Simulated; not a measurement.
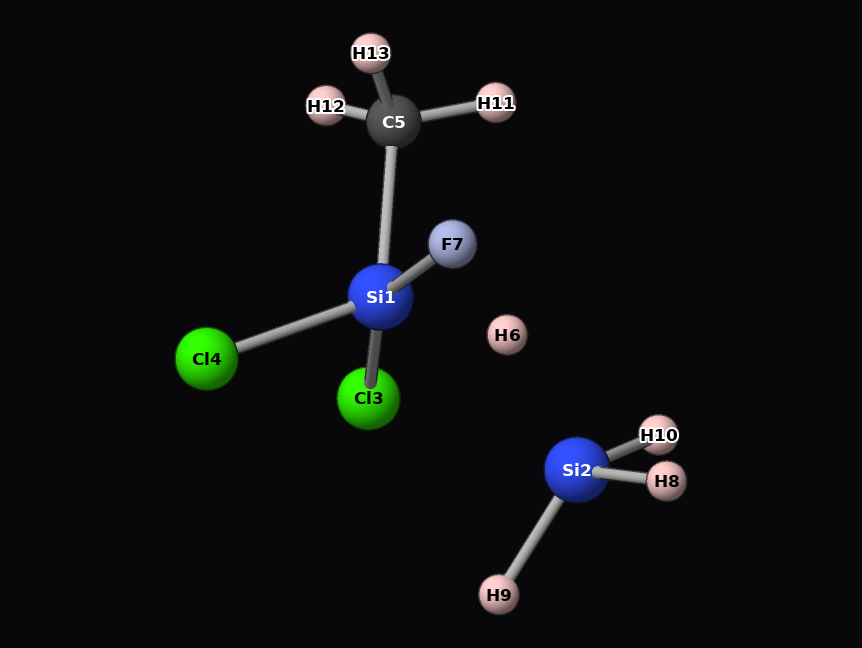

The questions are on Mulliken charges. Computed geometry: PBE0-D4/def2-TZVP saddle-point search. Level of theory: RKS PBE0-D4/def2-TZVP.

> Which atom carries the highest charge (most positive or least negative)?

Si1 (0.42 e).

> And the lowest?

C5 (−0.44 e).

Give the Mulliken charges atom by atom.

```csv
atom,value (e)
Si1,0.42
Si2,−0.10
Cl3,−0.24
Cl4,−0.18
C5,−0.44
H6,0.35
F7,−0.31
H8,0.00
H9,0.03
H10,0.02
H11,0.15
H12,0.15
H13,0.16
```

Mulliken values depend strongly on the basis set and can even reverse the polarity of a bond.

Cost: the PBE0-D4/def2-TZVP vibrational analysis behind this (13 atoms in its input) took 97 s of wall time on one NVIDIA H100 GPU, with 4 threads of AMD EPYC 7R13. The host and GPU were shared, and the program was a development build.
